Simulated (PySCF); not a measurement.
# C2HClOS (SMILES S=C1OC1Cl) at 5 levels

Aim: a comparison of 5 runs (HF/3-21G, BP86/pcseg-1, B3LYP/6-31G*, PBE0/aug-cc-pVDZ, CCSD(T)/6-311G**) of C2HClOS. The job is set up through a Python script.

The results are computed with PySCF 2.14.0.

### Step 1. Starting point

The species is C2HClOS (6 atoms), meant as a singlet with charge 0. As SMILES, `S=C1OC1Cl`. The coordinates come from a PBE0-D4/def2-TZVP relaxation.

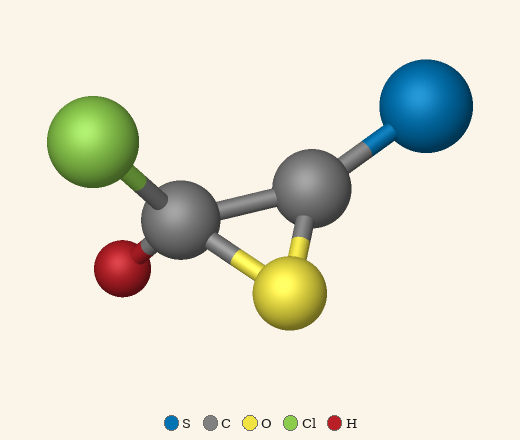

Viewed from a chosen angle; sulfur blue, carbon grey, oxygen yellow, chlorine green, hydrogen red.

### Step 2. Energy and gradient at HF/3-21G (run 1)

Contents of input.xyz:

```xyz
6
C2HClOS
S     -0.684100    -1.636300     1.568100
C     -0.411400    -0.600000     0.400900
O     -1.050600     0.045600    -0.571900
C      0.376000     0.301100    -0.399600
Cl     0.818900     1.865800     0.178800
H      0.993200    -0.040200    -1.222400
```

Contents of run.py:

```python
# S=C1OC1Cl
import pyscf.grad
from pyscf import gto, scf

system = gto.M(
    atom='input.xyz',
    basis='3-21g',
    charge=0,
    max_memory=1860,
    verbose=4,
    spin=0,
)

mf = scf.RHF(system)
mf.conv_tol = 1e-10
mf.kernel()
if not mf.converged:
    mf = mf.newton().run(mf.mo_coeff, mf.mo_occ)

e_final = mf.e_tot
print('E(%s) = %.9f' % ('HF', e_final))
grad = mf.Gradients().kernel()
dip = mf.dip_moment()
pop, q = mf.mulliken_pop()
```

Command:

```bash
$ OMP_NUM_THREADS=1 python run.py
```

Standard output:

```text
PySCF version 2.14.0

[... 66 lines left out ...]
converged SCF energy = -1003.06900776245
[... 13 lines left out ...]
Dipole moment(X, Y, Z, Debye):  2.07972,  0.08500, -1.47240
[... 62 lines left out ...]
charge of    5H =      0.33731
```

Run time: 2.3 s. Hardware: 1 thread of Intel Xeon Platinum 8259CL at 2.50GHz (Skylake/Cascade Lake), shared host; peak memory 0.12 GiB.

### Step 3. Energy and gradient at BP86/pcseg-1 (run 2)

Contents of mol.xyz:

```xyz
6

S     -0.684100    -1.636300     1.568100
C     -0.411400    -0.600000     0.400900
O     -1.050600     0.045600    -0.571900
C      0.376000     0.301100    -0.399600
Cl     0.818900     1.865800     0.178800
H      0.993200    -0.040200    -1.222400
```

Contents of input.py:

```python
# S=C1OC1Cl
from pyscf import gto, dft

molecule = gto.M(
    atom='mol.xyz',
    basis='pcseg-1',
    verbose=4,
    max_memory=1860,
)

mf = dft.RKS(molecule, xc='bp86')
mf.grids.level = 5
mf.conv_tol = 1e-10
mf.kernel()
if not mf.converged:
    mf = mf.newton().run(mf.mo_coeff, mf.mo_occ)

e_final = mf.e_tot
print(f'total energy: {e_final:.8f} hartree')
grad = mf.nuc_grad_method().kernel()
mf.analyze()
```

Command:

```bash
$ OMP_NUM_THREADS=1 python input.py
```

Standard output:

```text
PySCF version 2.14.0

[... 103 lines left out ...]
MO #3   energy= -18.8688201963893  occ= 2
[... 15 lines left out ...]
MO #19  energy= -0.503487186152759 occ= 2
[... 15 lines left out ...]
MO #35  energy= 0.237425800607747  occ= 0
[... 15 lines left out ...]
MO #51  energy= 0.610680769799708  occ= 0
[... 15 lines left out ...]
MO #67  energy= 1.49046846185374   occ= 0
[... 15 lines left out ...]
MO #83  energy= 3.05845366589266   occ= 0
[... 92 lines left out ...]
Dipole moment(X, Y, Z, Debye):  1.35921,  0.27688, -1.33282
```

Wall time 53 s (1 thread of Intel Xeon Platinum 8259CL at 2.50GHz (Skylake/Cascade Lake), shared host); peak memory 0.81 GiB.

Runs 3 to 4 aren't shown in full; the table further down has their settings and results.

### Step 4. A single-point energy at CCSD(T)/6-311G(d,p) (run 5)

Contents of job.py:

```python
# S=C1OC1Cl
from pyscf import gto, cc

mol = gto.M(
    atom=[
    ('S', (-0.684100, -1.636300, 1.568100)),
    ('C', (-0.411400, -0.600000, 0.400900)),
    ('O', (-1.050600, 0.045600, -0.571900)),
    ('C', (0.376000, 0.301100, -0.399600)),
    ('Cl', (0.818900, 1.865800, 0.178800)),
    ('H', (0.993200, -0.040200, -1.222400)),
],
    max_memory=1860,
    basis='6-311g**',
    spin=0,
    charge=0,
    verbose=4,
)

myscf = mol.RHF()
myscf.conv_tol = 1e-10
myscf.kernel()
if not myscf.converged:
    myscf = myscf.newton().run(myscf.mo_coeff, myscf.mo_occ)

mycc = cc.CCSD(myscf, frozen=13)
mycc.kernel()
e_t = mycc.ccsd_t()
e_tot = mycc.e_tot + e_t
print(f'total energy: {e_tot:.8f} hartree')
dip = myscf.dip_moment()
pop, q = myscf.mulliken_pop()
```

Command:

```bash
$ OMP_NUM_THREADS=1 python job.py
```

Standard output:

```text
PySCF version 2.14.0

[... 66 lines left out ...]
converged SCF energy = -1008.17270497015
[... 12 lines left out ...]
Init t2, MP2 energy = -1008.91371284857  E_corr(MP2) -0.741007878425839
[... 14 lines left out ...]
CCSD converged
[... 2 lines left out ...]
total energy: -1008.97083084 hartree
Dipole moment(X, Y, Z, Debye):  1.84091,  0.30881, -1.51352
[... 119 lines left out ...]
charge of    5H =      0.19469
```

Run time: 64 s. Hardware: 1 thread of Intel Xeon Platinum 8259CL at 2.50GHz (Skylake/Cascade Lake), shared host; peak memory 0.84 GiB.

### Step 5. All runs side by side

```
run                               level  integration grid  Cartesian functions   energy (Eh)  dipole moment (D) of the reference  HOMO energy (eV)  LUMO energy (eV)  wall time
  1                            HF/3-21G                 –                   no  -1003.069008                                2.55            -10.26              1.41      2.3 s
  2                        BP86/pcseg-1                 5                   no  -1010.398276                                1.92             -6.21             -3.18       53 s
  3  B3LYP/6-31G* (Cartesian functions)                 5                  yes  -1010.351873                                2.06             -6.89             -2.14       34 s
  4                    PBE0/aug-cc-pVDZ                 5                   no  -1009.936506                                2.00             -7.31             -2.21      2 min
  5                    CCSD(T)/6-311G**                 –                   no  -1008.970831                                2.40            -10.12              1.57       64 s
```

### Step 6. Results

| quantity | value |
| --- | --- |
| run 5: total energy | -1008.97083 Eh |
| run 5: dipole moment (Hartree–Fock density) | 2.40 D |
| run 5: HOMO energy (Hartree–Fock orbitals) | -10.12 eV |
| run 5: LUMO energy (Hartree–Fock orbitals) | 1.57 eV |
| run 5: HOMO–LUMO gap (Hartree–Fock orbitals) | 11.69 eV |
| run 5: correlation energy (13 core orbitals frozen) | -798.1 mEh |
| run 5: (T) correction | -33.74 mEh |
| run 5: T1 diagnostic | 0.017 |

Over runs 1, 2, 3, 4 the dipole moment (its size) runs from 1.92 D (BP86/pcseg-1) to 2.55 D (HF/3-21G). The two ends differ in method and basis. Over runs 1, 2, 3, 4 the HOMO–LUMO gap runs from 3.04 eV (BP86/pcseg-1) to 11.68 eV (HF/3-21G). Totals of different functionals can't be ranked against each other. All runs together took 4.5 min, the longest 2 min.
